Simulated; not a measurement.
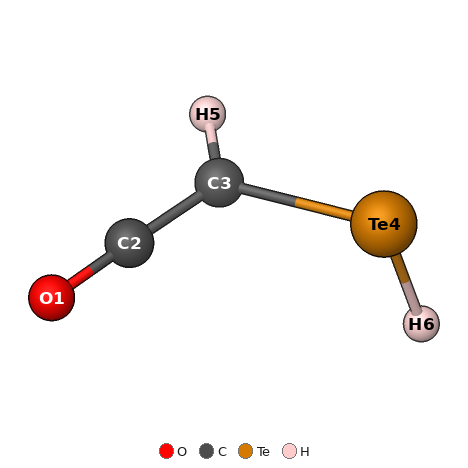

The atoms are numbered. Computed geometry: PBE0-D4/def2-TZVP optimisation. No frequency run is at hand to confirm it as a minimum.

Estimate the angles O1–C2–C3, C2–C3–Te4, C2–C3–H5, Te4–C3–H5, C3–Te4–H6.

```tsv
angle	degrees
O1–C2–C3	178.6
C2–C3–Te4	115.4
C2–C3–H5	121.7
Te4–C3–H5	122.8
C3–Te4–H6	95.8
```

Time and hardware: the PBE0-D4/def2-TZVP run behind this (6 atoms in its input) took 20 s of wall time on 2 threads of Arm Neoverse V2. The host was shared, so the time is rough. The program was a development build.
